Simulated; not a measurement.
**Geometry relaxation, with input and output: La3S3O**

La3S3O (slab, 7 atoms in the cell), computed with DFT, PBEsol, paw_fr, spin-orbit coupling.

The run did not end well. The input holds or restrains some coordinates. Forces given for the steps count only the free coordinates.

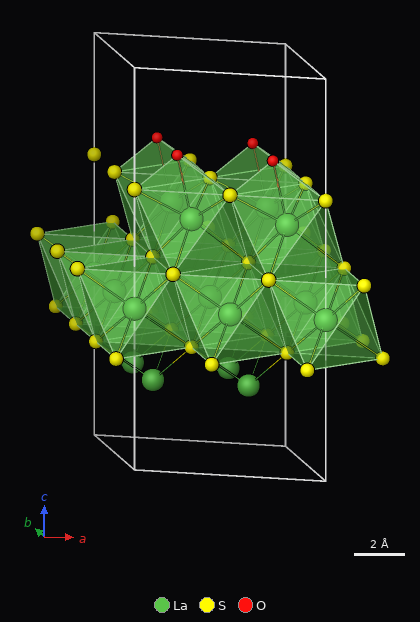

**Figure 1.** The input geometry (polyhedral view of the 2 × 2 repeat of the cell, with the vacuum cut short, seen slightly off an axis; polyhedra are completed across the faces of the cell). An atom can appear more than once, as a periodic image.

The input:
```yaml
crystal:
  lattice:
    - [4.1048285555, 0.0, 0.0]
    - [-2.0524142777, 3.5548858072, 0.0]
    - [0.0, 0.0, 27.3789462021]
  atoms:
    - { symbol: La, position: [0.3333333333, 0.6666666667, 0.3104575295] }
    - { symbol: S, position: [0.6666666667, 0.3333333333, 0.3716647516] }
    - { symbol: La, position: [0.0, 0.0, 0.4328719737] }
    - { symbol: S, position: [0.3333333333, 0.6666666667, 0.4964250137] }
    - { symbol: La, position: [0.6666666667, 0.3333333333, 0.5650268384] }
    - { symbol: S, position: [0.0, 0.0, 0.6129832132] }
    - { symbol: O, position: [0.5, 0.25, 0.662656418] }
basis:
  ecutwfc: 420
kpoints:
  mp_grid: { grid: [9, 9, 1] }
hamiltonian:
  xc: pbesol
  pseudopotentials: { kind: paw_fr }
scf:
  occupations: { method: gaussian, width: 0.1 }
  algorithm: direct_min
output:
  forces: true
  eigenvalues: true
relax:
  adjacent_minimum: "off"
  f_tol: 0.02
  max_steps: 25
  constraints: [{ sites: [0, 1, 2, 3, 4, 5] }, { site: 6, fix: xy }]
efield:
  axis: 3
  dipole_correction: true
  ramp_width: 0.04
magnetization:
  noncollinear: true
  spin_orbit: true
```

Machine: 2 threads of AMD EPYC (Zen 5), 16 GiB of memory available, shared host.

Run as:
```bash
dft run input.yaml --threads 2 --pin off --max-ram 5632MiB --backend cpu --events-out ev --progress --plain --runs-dir out
```

What the program printed:
```
Engine: dft, x86_64-unknown-linux-gnu
Pseudopotentials: kind: paw_fr
Pseudopotential: La, paw_fr, valence charge 11, recommended cutoff 420 eV (normal), La.paw#standard-fr
Pseudopotential: S, paw_fr, valence charge 6, recommended cutoff 420 eV (normal), S.paw#standard-fr
Pseudopotential: O, paw_fr, valence charge 6, recommended cutoff 420 eV (normal), O.paw#standard-fr
Functional definition: PBEsol
  exchange = pbesol_x
  correlation = pbesol_c
non-collinear run that drives no moment, with spin-orbit: no starting moment large enough to seed its density (crystal.atoms[].spin), no starting occupations that ask for one, no magnetisation constraint and no magnetic field, so the semilocal B_xc is pinned to zero
Crystal: 7 atoms, lattice volume = 399.519 Å³
Basis set: ecut = 420 eV, 7747 PW (Γ), exchange–correlation on 60×60×384 points (8 copies of the dense FFT grid, shifted against one another)
Bands: 72, of which v1, the nominal top of the filled ones, is band 57 counted from 1 (56 counted from 0)
Symmetry: 2 space group operations + 2 with time reversal
Space group: Cm (ITA 8), of the structure as read, at distance tolerance 7.4e-5 Å
k-points: 25 of 81 (time reversal used)
Projection manifold: j_resolved (fully-relativistic pseudo-atomic orbitals)
Non-local potential: La, projectors of the file, l = 0: 3, l = 1: 4, l = 2: 4, l = 3: 6
Non-local potential: S, projectors of the file, l = 0: 2, l = 1: 4, l = 2: 4
Non-local potential: O, projectors of the file, l = 0: 2, l = 1: 4, l = 2: 2
PAW form: soft (Blöchl's): semilocal exchange-correlation on the pseudo side does not see the compensation charge
PAW frozen core: La, regenerated for the run's functional, and the local potential with it (the file was generated under x = pbe(κ = 0.804, μ = 0.2195149727645171), c = pbe(β = 0.06672455060314922))
PAW frozen core: S, regenerated for the run's functional, and the local potential with it (the file was generated under x = pbe(κ = 0.804, μ = 0.2195149727645171), c = pbe(β = 0.06672455060314922))
PAW frozen core: O, regenerated for the run's functional, and the local potential with it (the file was generated under x = pbe(κ = 0.804, μ = 0.2195149727645171), c = pbe(β = 0.06672455060314922))
PAW one-centre angular grid: La, 590 points (default); XC on 64 Gauss nodes
PAW one-centre angular grid: S, 110 points (default); XC on 64 Gauss nodes
PAW one-centre angular grid: O, 110 points (default); XC on 64 Gauss nodes
Initial density: superposition of atomic densities (neutral atoms: chi_scale 0, normalization atom)
Initial wavefunctions: pseudopotential atomic-orbital guess
Functional: x = pbesol(κ = 0.804, μ = 0.12345679012345678), c = pbesol(β = 0.046)
SCF iter   1: F=—  HF=-21725.807231 eV  |F-HF|=—  |Δ(HF+E_count)|=         —  Δρ=5.74e-2  dr2=1.29e2  dr2_m=0.00e0 (ungated)  ethr=1.00e-1  |M|=0.00e0 ∫|m|=0.00e0 μB  |m|>n=0.0e0 m-floor=0.0e0 τ_xc=0.0e0  p=-0.000 e·Å  D=-2.70e-7 V/Å  ΔV_dip=0.00 eV  dr2_dipole=7.62e1  V_vac-E_F(+/−)=7.07/7.07 eV  ⟨swp⟩=4.1  Hψ=8576  notcnv=0
efield: sawtooth ramp at fractional position 0.9666 (placed from the atoms, in the widest stretch of the axis that holds none; the zero of the levels goes with the place), width 0.0400; the density the first Hamiltonian is built on has a dipole p = -0.000 e·Å; the dipole correction subtracts the counter field D = -2.70e-7 V/Å, which shifts the + side's vacuum level by +0.00 eV against the − side's; the planar-averaged density in the ramp window peaks in size at 8.4e-7 e/Å³
preconditioner: auto → LDOS  [metal: Δε(μ)=0.020 eV  Ē_g=11.485 eV  σ=0.100 eV  W_gap=0.11  n_scr=58 (ndim 8)  ℏωp=13.3 eV  f_vac=0.511  D(μ)=2.28/eV (n_scr^D=8)  β→1.0]
spin=Noncollinear: LDOS preconditioning applied to the charge; magnetization (m_x, m_y, m_z) channels mix plain (no charge-response kernel on spin).
SCF iter   2: F=—  HF=-21729.050721 eV  |F-HF|=—  |Δ(HF+E_count)|=    3.24e0  Δρ=1.21e-1  dr2=4.27e2  dr2_m=0.00e0 (ungated)  ethr=1.00e-1  |M|=0.00e0 ∫|m|=0.00e0 μB  |m|>n=0.0e0 m-floor=0.0e0 τ_xc=0.0e0  p=-0.854 e·Å  D=-3.87e-1 V/Å  ΔV_dip=10.59 eV  dr2_dipole=2.81e2  V_vac-E_F(+/−)=8.81/-1.78 eV  ⟨swp⟩=5.9  Hψ=4446  notcnv=0
iter 3 solved again at ethr=9.91e-3 eV; its pass at ethr=1.00e-1 eV (dr2=5.65e0 eV) is discarded
SCF iter   3: F=—  HF=-21721.147796 eV  |F-HF|=—  |Δ(HF+E_count)|=    7.90e0  Δρ=9.29e-3  dr2=6.01e0  dr2_m=0.00e0 (ungated)  ethr=9.91e-3  |M|=0.00e0 ∫|m|=0.00e0 μB  |m|>n=0.0e0 m-floor=0.0e0 τ_xc=0.0e0  p=-0.363 e·Å  D=-1.64e-1 V/Å  ΔV_dip=4.50 eV  dr2_dipole=1.18e0  V_vac-E_F(+/−)=8.38/3.88 eV  ⟨swp⟩=11.8  Hψ=8614  notcnv=0
SCF iter   4: F=—  HF=-21720.958880 eV  |F-HF|=—  |Δ(HF+E_count)|=   1.89e-1  Δρ=7.41e-3  dr2=1.41e0  dr2_m=0.00e0 (ungated)  ethr=9.91e-3  |M|=0.00e0 ∫|m|=0.00e0 μB  |m|>n=0.0e0 m-floor=0.0e0 τ_xc=0.0e0  p=-0.399 e·Å  D=-1.81e-1 V/Å  ΔV_dip=4.95 eV  dr2_dipole=4.41e-1  V_vac-E_F(+/−)=8.21/3.26 eV  ⟨swp⟩=13.6  Hψ=4887  notcnv=2
SCF iter   5: F=—  HF=-21720.925783 eV  |F-HF|=—  |Δ(HF+E_count)|=   3.31e-2  Δρ=5.71e-4  dr2=1.33e-2  dr2_m=0.00e0 (ungated)  ethr=2.47e-3  |M|=0.00e0 ∫|m|=0.00e0 μB  |m|>n=0.0e0 m-floor=0.0e0 τ_xc=0.0e0  p=-0.399 e·Å  D=-1.81e-1 V/Å  ΔV_dip=4.95 eV  dr2_dipole=9.60e-3  V_vac-E_F(+/−)=8.29/3.35 eV  ⟨swp⟩=16.8  Hψ=4829  notcnv=16
SCF iter   6: F=—  HF=-21720.932527 eV  |F-HF|=—  |Δ(HF+E_count)|=   6.74e-3  Δρ=1.78e-4  dr2=9.42e-4  dr2_m=0.00e0 (ungated)  ethr=2.34e-5  |M|=0.00e0 ∫|m|=0.00e0 μB  |m|>n=0.0e0 m-floor=0.0e0 τ_xc=0.0e0  p=-0.405 e·Å  D=-1.84e-1 V/Å  ΔV_dip=5.03 eV  dr2_dipole=3.01e-4  V_vac-E_F(+/−)=8.32/3.30 eV  ⟨swp⟩=14.4  Hψ=6888  notcnv=6
SCF iter   7: F=—  HF=-21720.932559 eV  |F-HF|=—  |Δ(HF+E_count)|=   3.14e-5  Δρ=1.11e-4  dr2=1.47e-4  dr2_m=0.00e0 (ungated)  ethr=1.65e-6  |M|=0.00e0 ∫|m|=0.00e0 μB  |m|>n=0.0e0 m-floor=0.0e0 τ_xc=0.0e0  p=-0.405 e·Å  D=-1.83e-1 V/Å  ΔV_dip=5.02 eV  dr2_dipole=6.47e-5  V_vac-E_F(+/−)=8.31/3.29 eV  ⟨swp⟩=6.3  Hψ=3943  notcnv=0
SCF iter   8: F=—  HF=-21720.932576 eV  |F-HF|=—  |Δ(HF+E_count)|=   1.70e-5  Δρ=3.43e-5  dr2=2.62e-5  dr2_m=0.00e0 (ungated)  ethr=2.59e-7  |M|=0.00e0 ∫|m|=0.00e0 μB  |m|>n=0.0e0 m-floor=0.0e0 τ_xc=0.0e0  p=-0.406 e·Å  D=-1.84e-1 V/Å  ΔV_dip=5.03 eV  dr2_dipole=1.92e-6  V_vac-E_F(+/−)=8.32/3.29 eV  ⟨swp⟩=5.5  Hψ=4143  notcnv=0
SCF iter   9: F=—  HF=-21720.932579 eV  |F-HF|=—  |Δ(HF+E_count)|=   3.61e-6  Δρ=2.88e-5  dr2=1.11e-5  dr2_m=0.00e0 (ungated)  ethr=4.60e-8  |M|=0.00e0 ∫|m|=0.00e0 μB  |m|>n=0.0e0 m-floor=0.0e0 τ_xc=0.0e0  p=-0.405 e·Å  D=-1.83e-1 V/Å  ΔV_dip=5.02 eV  dr2_dipole=5.79e-7  V_vac-E_F(+/−)=8.31/3.29 eV  ⟨swp⟩=5.5  Hψ=4599  notcnv=0
SCF iter  10: F=-21720.932578 eV  HF=-21720.932578 eV  |F-HF|=2.88e-7  |Δ(HF+E_count)|=   1.40e-6  Δρ=6.30e-6  dr2=3.14e-7  dr2_m=0.00e0 (ungated)  ethr=1.95e-8  |M|=0.00e0 ∫|m|=0.00e0 μB  |m|>n=0.0e0 m-floor=0.0e0 τ_xc=0.0e0  p=-0.405 e·Å  D=-1.83e-1 V/Å  ΔV_dip=5.02 eV  dr2_dipole=1.20e-8  V_vac-E_F(+/−)=8.31/3.29 eV  ⟨swp⟩=2.8  Hψ=3336  notcnv=0
SCF 1 converged in 10 iterations: F = -21720.932578 eV  dr2 = 3.14e-7
  Residual-converged pass: ⟨swp⟩=4.4  Hψ=5229  notcnv=0  max |occ|·‖R‖ = 6.6e-5 eV (tolerance 6.7e-5 eV)  dr2=9.04e-7  dr2_m=0.00e0 (ungated)  dr2_onsite=3.10e-8  max |Δocc| = 6.7e-8
  greatest PAW one-centre occupation: 0.972 electrons in one spin orbital (limit 2), on the La atom at site 0 (counted from 0), in its partial waves of l = 0
relax step   1: F+E_penalty+E_count = -21720.93257765 eV  Δ(F+E_penalty+E_count) = +0.000e0 eV  max|allowed force component| = 3.430e0 eV/Å  Δτ_max = 0.0000 Å  (10 SCF iters, dr2 threshold 1.00e-5 eV, accepted)
Projection manifold: j_resolved (fully-relativistic pseudo-atomic orbitals)
Initial density: handed on by an earlier stage of this run
Initial wavefunctions: those handed on with the density
iter 1 solved again at ethr=1.05e-3 eV; its pass at ethr=1.00e-1 eV (dr2=5.99e-1 eV) is discarded
SCF iter   1: F=—  HF=-21721.662885 eV  |F-HF|=—  |Δ(HF+E_count)|=         —  Δρ=1.79e-2  dr2=5.82e-1  dr2_m=0.00e0 (ungated)  ethr=1.05e-3  |M|=0.00e0 ∫|m|=0.00e0 μB  |m|>n=0.0e0 m-floor=0.0e0 τ_xc=0.0e0  p=-0.405 e·Å  D=-1.83e-1 V/Å  ΔV_dip=5.02 eV  dr2_dipole=1.05e-1  V_vac-E_F(+/−)=8.34/3.31 eV  ⟨swp⟩=5.4  Hψ=6958  notcnv=0
efield: sawtooth ramp at fractional position 0.9666 (handed on by an earlier solve), width 0.0400; the density the first Hamiltonian is built on has a dipole p = -0.405 e·Å; the dipole correction subtracts the counter field D = -1.83e-1 V/Å, which shifts the + side's vacuum level by +5.02 eV against the − side's; the planar-averaged density in the ramp window peaks in size at 1.0e-6 e/Å³
preconditioner: auto → LDOS  [metal: Δε(μ)=0.029 eV  Ē_g=10.341 eV  σ=0.100 eV  W_gap=0.16  n_scr=58 (ndim 8)  ℏωp=13.3 eV  f_vac=0.526  D(μ)=4.51/eV (n_scr^D=12)  β→1.0]
spin=Noncollinear: LDOS preconditioning applied to the charge; magnetization (m_x, m_y, m_z) channels mix plain (no charge-response kernel on spin).
SCF iter   2: F=—  HF=-21721.640342 eV  |F-HF|=—  |Δ(HF+E_count)|=   2.25e-2  Δρ=5.32e-3  dr2=3.32e-1  dr2_m=0.00e0 (ungated)  ethr=1.02e-3  |M|=0.00e0 ∫|m|=0.00e0 μB  |m|>n=0.0e0 m-floor=0.0e0 τ_xc=0.0e0  p=-0.350 e·Å  D=-1.59e-1 V/Å  ΔV_dip=4.35 eV  dr2_dipole=8.70e-2  V_vac-E_F(+/−)=7.66/3.31 eV  ⟨swp⟩=4.2  Hψ=3997  notcnv=0
iter 3 solved again at ethr=3.18e-5 eV; its pass at ethr=5.83e-4 eV (dr2=1.81e-2 eV) is discarded
SCF iter   3: F=—  HF=-21721.619011 eV  |F-HF|=—  |Δ(HF+E_count)|=   2.13e-2  Δρ=8.86e-4  dr2=2.29e-2  dr2_m=0.00e0 (ungated)  ethr=3.18e-5  |M|=0.00e0 ∫|m|=0.00e0 μB  |m|>n=0.0e0 m-floor=0.0e0 τ_xc=0.0e0  p=-0.387 e·Å  D=-1.75e-1 V/Å  ΔV_dip=4.80 eV  dr2_dipole=1.32e-2  V_vac-E_F(+/−)=8.07/3.27 eV  ⟨swp⟩=6.2  Hψ=8072  notcnv=0
```

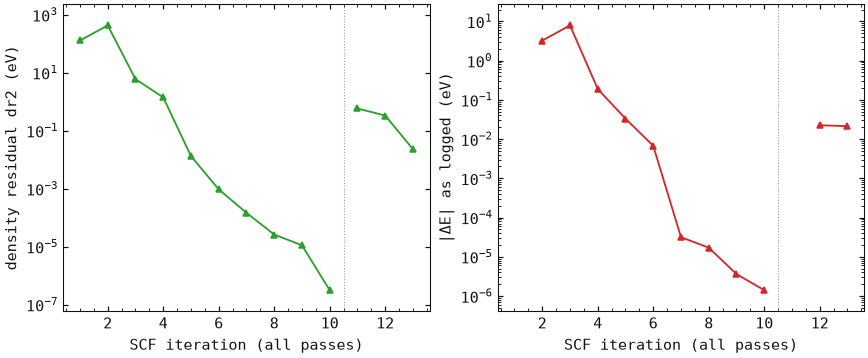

**Figure 2.** Convergence of the self-consistent field: density residual dr2 and size of the energy change against the SCF iteration. Dotted lines part the SCF passes that the log prints in full.

```
eigensolver tolerance schedule calibrated: the retry pair's looser diagonalisation under-reported the residual by θ = 0.21 (0.17/decade); ethr = c·dr2/N_el runs at the constant in force after the calibration composes with the one it found (an armed cap, an earlier calibration), c = 3.6e-2
Step cancelled. What follows is not a result of the run: it is the report of the last solve that finished, which converged after 10 SCF iterations.
Magnetization: |M| = 0.0000 μB,  M = (+0.0000, +0.0000, +0.0000) μB
Absolute magnetization: 0.0000 μB (∫|m|)
  site 0: m = (+0.0000, +0.0000, +0.0000) μB, |m| = 0.0000 μB  (R = 1.20 Å)
  site 1: m = (+0.0000, +0.0000, +0.0000) μB, |m| = 0.0000 μB  (R = 1.20 Å)
  site 2: m = (+0.0000, +0.0000, +0.0000) μB, |m| = 0.0000 μB  (R = 1.20 Å)
  site 3: m = (+0.0000, +0.0000, +0.0000) μB, |m| = 0.0000 μB  (R = 1.21 Å)
  site 4: m = (+0.0000, +0.0000, +0.0000) μB, |m| = 0.0000 μB  (R = 1.12 Å)
  site 5: m = (+0.0000, +0.0000, +0.0000) μB, |m| = 0.0000 μB  (R = 0.92 Å)
  site 6: m = (+0.0000, +0.0000, +0.0000) μB, |m| = 0.0000 μB  (R = 0.92 Å)
Free energy (F): -21720.932578 eV
Harris-Foulkes:  -21720.932578 eV  (|F-HF|=2.88e-7)
Internal energy: -21720.896940 eV  (E = F + TS)
E sigma→0 (E₀):  -21720.914759 eV
Entropy (-TS):   -0.035637 eV (-5.091 meV/atom)
Fermi energy:    0.755095 eV
Dipole field:    D = -0.183528 V/Å  (p = -0.405209 e·Å, saw-weighted, corrected)
Work function:   Φ+ = 8.3122 eV   Φ− = 3.2874 eV
Levels:          The Fermi level and band energies are counted from a zero that moves with the ramp; work functions are not
--- Per-component energies (eV) ---
  E_band       = -629.995360
  E_kinetic    = 1063.608729
  E_local      = -33145.387111  (includes V_loc(G=0)·N_el)
  E_nonlocal   = 427.296680
  E_hartree    = 16033.342400
  E_xc         = -773.335147
  E_vxc        = -793.345141  (∫ρ·V_xc dr)
  E_paw        = -17905.909190  (= ΣΔE_a)
  E_vpaw       = -246.466766  (= ΣTr[D̂ρ^β])
  E_aug_tail   = 0.002211  (compensation charges beyond the density's cutoff)
  E_efield     = 0.037197  (sawtooth field / dipole correction)
  E_vefield    = -2.335184  (∫n·V_field dr)
  E_ewald      = 12578.714633
  E_core_change = 0.732659  (= ΣΔE_core)
  E_smearing   = -0.035637  (= −TS)
  E_closure    = -0.000000  (closes the sum)
  Σ components = -21720.932578   (vs F -21720.932578, Δ=0.00e0)
--- Forces (eV/Å), atoms counted from 1 ---
  atom   1  La    -0.01043193    -0.00602288     0.50214204
  atom   2  S      0.00405470     0.00234098    -0.15317333
  atom   3  La     0.03147604     0.01817270    -0.15626710
  atom   4  S      0.02374625     0.01370990    -0.34249012
  atom   5  La    -0.02999393    -0.01731700     1.63142096
  atom   6  S      1.75353794     1.01240560     1.94851728
  atom   7  O     -1.77252718    -1.02336904    -3.43020713
  max |Σ_I F_I| component: 1.38e-4 eV/Å
--- Band table (eV; the first three rows and the last of 25) ---
  k-point 0: bands = ["-32.6384", "-32.6384", "-32.1482", "-32.1482", "-31.1848", "-31.1848", "-18.0418", "-18.0418", "-17.6092", "-17.6092", "-16.7821", "-16.7821", "-15.9026", "-15.9026", "-15.3868", "-15.3868", "-15.3280", "-15.3280", "-15.2748", "-15.2748", "-14.9668", "-14.9668", "-14.2196", "-14.2196", "-14.0698", "-14.0698", "-12.5380", "-12.5380", "-11.7423", "-11.7423", "-10.5096", "-10.5096", "-4.4647", "-4.4647", "-3.5652", "-3.5652", "-3.5243", "-3.5243", "-3.2922", "-3.2922", "-2.9084", "-2.9084", "-2.7096", "-2.7096", "-2.2890", "-2.2890", "-1.5464", "-1.5464", "-1.4916", "-1.4916", "-0.1479", "-0.1479", "-0.0409", "-0.0409", "0.2595", "0.2595", "0.6378", "0.6378", "0.8823", "0.8823", "1.3389", "1.3389", "1.3893", "1.3893", "1.4026", "1.4026", "1.8341", "1.8341", "1.8948", "1.8948", "1.9351", "1.9351"]
  k-point 1: bands = ["-32.6327", "-32.6327", "-32.1419", "-32.1419", "-31.1775", "-31.1774", "-18.0767", "-18.0205", "-17.6376", "-17.6199", "-16.8246", "-16.7709", "-15.9370", "-15.8761", "-15.4343", "-15.4173", "-15.3768", "-15.3515", "-15.3316", "-15.2320", "-15.0497", "-15.0384", "-14.2879", "-14.2688", "-14.1178", "-14.0990", "-12.4317", "-12.4094", "-11.7545", "-11.7403", "-10.5991", "-10.4581", "-4.3406", "-4.3385", "-3.7110", "-3.6975", "-3.5175", "-3.5156", "-3.1859", "-3.1637", "-2.9357", "-2.9015", "-2.8040", "-2.7687", "-2.3496", "-2.3070", "-1.7210", "-1.6783", "-1.4496", "-1.4077", "-0.1512", "-0.1407", "0.0080", "0.0522", "0.2972", "0.2990", "0.7073", "0.7170", "0.7688", "0.7830", "1.0425", "1.0650", "1.4620", "1.4805", "1.6459", "1.6481", "1.8473", "1.8676", "1.9062", "1.9192", "1.9341", "2.0403"]
  k-point 2: bands = ["-32.6184", "-32.6183", "-32.1257", "-32.1257", "-31.1588", "-31.1587", "-18.1172", "-18.0276", "-17.6980", "-17.6669", "-16.8902", "-16.8066", "-15.9783", "-15.8511", "-15.5757", "-15.5146", "-15.4597", "-15.4261", "-15.3593", "-15.2646", "-15.1545", "-15.1401", "-14.4961", "-14.4397", "-14.1193", "-14.0927", "-12.2640", "-12.2429", "-11.8026", "-11.7836", "-10.6218", "-10.4266", "-4.1205", "-4.1170", "-3.8121", "-3.8062", "-3.4788", "-3.4776", "-3.3211", "-3.3093", "-2.9275", "-2.9003", "-2.8429", "-2.8171", "-2.4059", "-2.3718", "-1.8974", "-1.8489", "-1.3727", "-1.3276", "-0.1805", "-0.1709", "0.1089", "0.1463", "0.3550", "0.3820", "0.4361", "0.4447", "0.9177", "0.9281", "1.1958", "1.2047", "1.6297", "1.6350", "1.6888", "1.7189", "1.8522", "1.8921", "1.9431", "1.9511", "1.9794", "2.0833"]
  k-point 24: bands = ["-32.5883", "-32.5883", "-32.0917", "-32.0917", "-31.1201", "-31.1201", "-18.1724", "-18.1291", "-17.8093", "-17.7944", "-17.0071", "-16.9415", "-16.0066", "-15.9731", "-15.7352", "-15.7001", "-15.5870", "-15.5481", "-15.3317", "-15.2881", "-15.2158", "-15.1955", "-14.8446", "-14.7325", "-14.1215", "-14.0701", "-12.4347", "-12.4308", "-11.7936", "-11.7807", "-10.5074", "-10.3743", "-4.3632", "-4.3557", "-3.6959", "-3.6512", "-3.6153", "-3.5976", "-3.3909", "-3.3270", "-2.9822", "-2.9532", "-2.8696", "-2.8169", "-2.6632", "-2.5671", "-1.6684", "-1.5591", "-1.4894", "-1.4305", "-0.3272", "-0.3174", "0.3653", "0.3737", "0.6897", "0.7079", "0.8524", "0.8666", "1.2462", "1.2734", "1.4531", "1.4632", "1.7406", "1.7481", "1.8357", "1.8634", "1.9322", "1.9829", "2.0772", "2.0797", "2.0977", "2.1550"]
End of that report.
Error: SIGTERM received: cancelled by the caller after 3 completed SCF iterations
```

Outcome:

| quantity | value |
| --- | --- |
| outcome | stopped at the time limit |
| wall time | 4.7 min (CPU time 9.3 min) |
| peak memory | 3.3 GiB |

Diagnosis:

Settings chosen away from the usual ones: scf.algorithm set to direct_min; hamiltonian.pseudopotentials set to {"kind": "paw_fr"}; magnetization set to {"noncollinear": true, "spin_orbit": true}. The run was cut off by its time limit, so the output is incomplete.
